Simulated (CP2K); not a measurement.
# C2H3I (vinyl iodide) at PM6

What is the energy change on altering one bond length of C2H3I (vinyl iodide) at PM6? 

The calculation is run with CP2K 2026.2.

6 further runs of the same task are left out: 6 that didn't finish.

## (1) The structure to begin with

C2H3I: 6 atoms, total charge 0, spin state singlet. As SMILES, `C=CI`. The shape is that of a PBE0-D4/def2-TZVP optimisation.

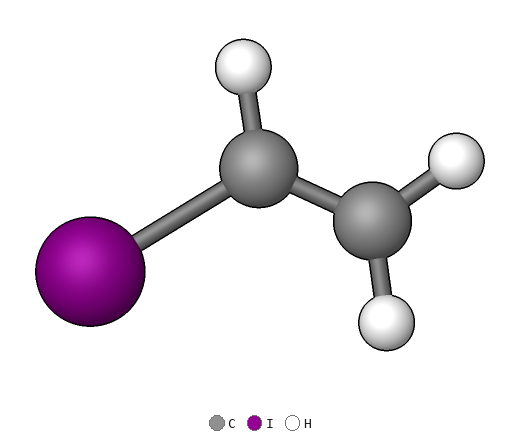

The structure, seen from a chosen angle (carbon grey, iodine purple, hydrogen white).

## (2) The energy at PM6

Contents of mol.inp:

```
&force_eval
    method QS
    &dft
        &qs
            method PM6
            eps_default 1.0E-10
            &se
                &coulomb
                    cutoff [angstrom] 50
                    rc_range [angstrom] 0
                &end coulomb
                &exchange
                    cutoff [angstrom] 50
                    rc_range [angstrom] 0
                &end exchange
            &end se
        &end qs
        &poisson
            periodic NONE
            poisson_solver ANALYTIC
        &end poisson
        &scf
            scf_guess ATOMIC
            eps_scf 1.0E-07
            max_scf 100
            &diagonalization
                algorithm STANDARD
            &end diagonalization
            &mixing
                method DIRECT_P_MIXING
                alpha 0.4
            &end mixing
        &end scf
        &print
            &moments
                periodic F
                reference COM
                max_moment 1
            &end moments
            &mo ON
                energies T
                occupation_numbers T
                ndigits 6
                &each
                    qs_scf 0
                &end each
                add_last NUMERIC
            &end mo
            &hirshfeld OFF
            &end hirshfeld
        &end print
    &end dft
    &subsys
        &cell
            abc 15.2 14.3 14.2
            periodic NONE
        &end cell
        &coord
            C     -0.622970     0.068690    -0.457440
            C      0.372870     0.151340     0.404440
            I      1.844550    -1.301740     0.608640
            H     -0.748780    -0.771200    -1.129510
            H     -1.355590     0.868170    -0.507340
            H      0.509920     0.984730     1.081200
        &end coord
        &topology
            &center_coordinates
            &end center_coordinates
        &end topology
    &end subsys
&end force_eval
&global
    project_name mol
    run_type ENERGY
    print_level MEDIUM
&end global
```

Command:

```sh
$ OMP_NUM_THREADS=1 cp2k.psmp -i mol.inp -o mol.out
```

The log of the run (excerpt; [...] marks lines left out):

```text
CP2K| version string:                                       CP2K version 2026.2
[...]
 GLOBAL| Method name                                                        CP2K
[...]
 GLOBAL| Run type                                                         ENERGY
[...]
                             - Atoms:                                          6
[...]
                             - Spherical basis functions:                     20
[...]
 Number of electrons:                                                         18
[...]
     1 P_Mix/Diag. 0.40E+00    0.0     0.68971713       -16.0162306448 -1.60E+01
[...]
    17 DIIS/Diag.  0.63E-07    0.0     0.00000007       -19.6088258572 -1.39E-13
  *** SCF run converged in    17 steps ***
  Core-core repulsion energy [eV]:                            729.13956645582186
  Core Hamiltonian energy [eV]:                              -859.52487279948730
  Two-electron integral energy [eV]:                         -806.39596206394901
  Electronic energy [eV]:                                   -1262.72285383146186
  Total energy [eV]:                                         -533.58328737564000
  Atomic reference energy [eV]:                               534.97834227310091
  Heat of formation [kcal/mol]:                                32.17073273990338
[...]
 SE_DIPOLE| Moment [Debye]          0.97844233      -0.70778912       0.31106485
 SE_DIPOLE| Derivative [a.u.]       0.00000000       0.00000000       0.00000000
 ENERGY| Total FORCE_EVAL ( QS ) energy [hartree]            -19.608825857163406
[...]
```

Wall time 0.22 s (1 thread of Arm Neoverse V2, shared host).

## (3) The distorted shape at the same level

Contents of qs.inp:

```
&GLOBAL
    PROJECT qs
    RUN_TYPE ENERGY
    PRINT_LEVEL MEDIUM
&END GLOBAL
&FORCE_EVAL
    METHOD QS
    &DFT
        &QS
            METHOD PM6
            EPS_DEFAULT 1.0E-10
            &SE
                &COULOMB
                    CUTOFF [angstrom] 50
                    RC_RANGE [angstrom] 0
                &END COULOMB
                &EXCHANGE
                    CUTOFF [angstrom] 50
                    RC_RANGE [angstrom] 0
                &END EXCHANGE
            &END SE
        &END QS
        &POISSON
            PERIODIC NONE
            POISSON_SOLVER ANALYTIC
        &END POISSON
        &SCF
            SCF_GUESS ATOMIC
            EPS_SCF 1.0E-07
            MAX_SCF 100
            &DIAGONALIZATION
                ALGORITHM STANDARD
            &END DIAGONALIZATION
            &MIXING
                METHOD DIRECT_P_MIXING
                ALPHA 0.4
            &END MIXING
        &END SCF
        &PRINT
            &MOMENTS
                PERIODIC F
                REFERENCE COM
                MAX_MOMENT 1
            &END MOMENTS
            &MO ON
                ENERGIES T
                OCCUPATION_NUMBERS T
                NDIGITS 6
                &EACH
                    QS_SCF 0
                &END EACH
                ADD_LAST NUMERIC
            &END MO
            &HIRSHFELD OFF
            &END HIRSHFELD
        &END PRINT
    &END DFT
    &SUBSYS
        &CELL
            ABC 16.4 15.4 14.2
            PERIODIC NONE
        &END CELL
        &COORD
            C     -1.800322     1.231162    -0.620801
            C     -0.804482     1.313812     0.241079
            I      1.844550    -1.301740     0.608640
            H     -1.926132     0.391272    -1.292871
            H     -2.532942     2.030642    -0.670701
            H     -0.667432     2.147202     0.917839
        &END COORD
        &TOPOLOGY
            &CENTER_COORDINATES
            &END CENTER_COORDINATES
        &END TOPOLOGY
    &END SUBSYS
&END FORCE_EVAL
```

Command:

```sh
$ OMP_NUM_THREADS=1 cp2k.psmp -i qs.inp -o qs.out
```

The log of the run (excerpt; [...] marks lines left out):

```text
CP2K| version string:                                       CP2K version 2026.2
[...]
 GLOBAL| Method name                                                        CP2K
[...]
 GLOBAL| Run type                                                         ENERGY
[...]
                             - Atoms:                                          6
[...]
                             - Spherical basis functions:                     20
[...]
 Number of electrons:                                                         18
[...]
     1 P_Mix/Diag. 0.40E+00    0.0     0.70666740       -16.1141185056 -1.61E+01
[...]
    27 DIIS/Diag.  0.25E-07    0.0     0.00000007       -19.4433485790 -1.07E-14
  *** SCF run converged in    27 steps ***
  Core-core repulsion energy [eV]:                            608.50828856080409
  Core Hamiltonian energy [eV]:                              -862.25552684959905
  Two-electron integral energy [eV]:                         -550.66636670326841
  Electronic energy [eV]:                                   -1137.58871020123320
  Total energy [eV]:                                         -529.08042164042922
  Atomic reference energy [eV]:                               534.97834227310091
  Heat of formation [kcal/mol]:                               136.00929163446057
[...]
 SE_DIPOLE| Moment [Debye]          5.88240851      -5.43903732       1.06668207
 SE_DIPOLE| Derivative [a.u.]       0.00000000       0.00000000       0.00000000
 ENERGY| Total FORCE_EVAL ( QS ) energy [hartree]            -19.443348579015868
[...]
```

Run time: 0.22 s. Hardware: 1 thread of Arm Neoverse V2, shared host.

## (4) Summary of results

At PM6:

```
                                                         quantity           value
                                        first shape: total energy    -19.60883 Eh
                                       first shape: dipole moment          1.25 D
                                         first shape: HOMO energy        -9.70 eV
                                   first shape: heat of formation   32.2 kcal/mol
                                    distorted shape: total energy    -19.44335 Eh
                                   distorted shape: dipole moment          8.08 D
                                     distorted shape: HOMO energy        -8.71 eV
                               distorted shape: heat of formation  136.0 kcal/mol
energy change with the C2–I3 bond stretched from 2.078 to 3.741 Å        4.503 eV
```

**Reading.** One bond (distorted shape) is far stretched, which a spin-restricted single reference describes badly. With the C2–I3 bond stretched from 2.078 to 3.741 Å the energy rises by 4.50 eV (104 kcal/mol). The first shape isn't relaxed at this level, so the change isn't measured from a minimum. A restricted reference can't describe the breaking bond well at this length.
